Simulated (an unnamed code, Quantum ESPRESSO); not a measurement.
# 1T-SnI2, 2 layers, AA stacking: the dipole at a withheld member of a series

Method. Quantum ESPRESSO 7.5, PBE, GBRV ultrasoft. Cell and atoms are relaxed without a field with a D3(BJ) correction and then held. Sawtooth field with dipole correction, 17 Å of vacuum in the starting cell, Fermi-Dirac smearing of 0.002 Ry; bands along a path at each field. The series steps the field along the normal.

| field along the normal | dipole (e Å) |
| --- | --- |
| 0 V/Å | 0.000 |
| 0.05 V/Å | 0.055 |
| 0.1 V/Å | 0.109 |
| 0.2 V/Å | 0.218 |
| 0.3 V/Å | 0.328 |

**Question.** What is the dipole at 0.4 V/Å?

**Worked estimate.** The rows at 0.2 V/Å and 0.3 V/Å give a slope of (0.328 − (0.218))/(0.3 − (0.2)) = 1.1, so a straight line gives 0.438 e Å. A parabola through these and the row at 0.1 V/Å gives 0.439 e Å.

What the calculation gave: 0.437 e Å. The line misses by +0.001 and the parabola by +0.002 e Å. Both misses are under 5 % of the step from the nearer row.

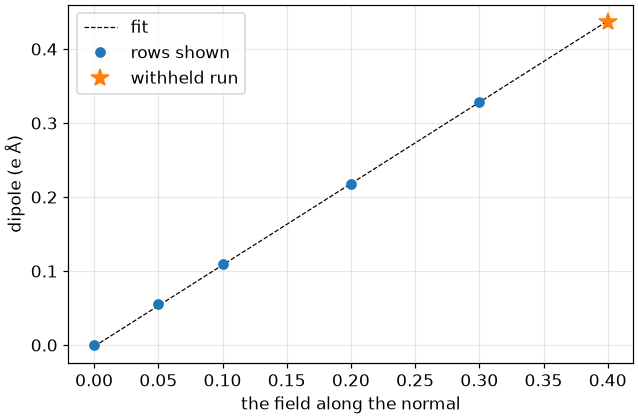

The rows shown, the fit and the withheld run.

Caveats: Ions are held; semilocal gaps are too small; in strong fields empty levels can belong to the vacuum; one stacking. Members without a usable value, or on the other side of zero field or charge, are not listed.

Wall times in the study that this comes from, which may hold more runs than are used here (PBE, SnI2, 6 atoms), all on 4 MPI ranks of Arm Neoverse V2, shared host:

| program | run | k-mesh | cutoff | runs | wall time |
| --- | --- | --- | --- | --- | --- |
| Quantum ESPRESSO's pw.x | SCF | 6×6×1 | 40 Ry | 11 | 45 to 90 s each |
| Quantum ESPRESSO's pp.x | post-processing | – | – | 11 | 1.1 s each |
| Quantum ESPRESSO's pw.x | bands at fixed density | – | 40 Ry | 11 | 48 to 52 s each |

Each time is that of one step. Some steps read the files of earlier runs, which need not all be listed here.
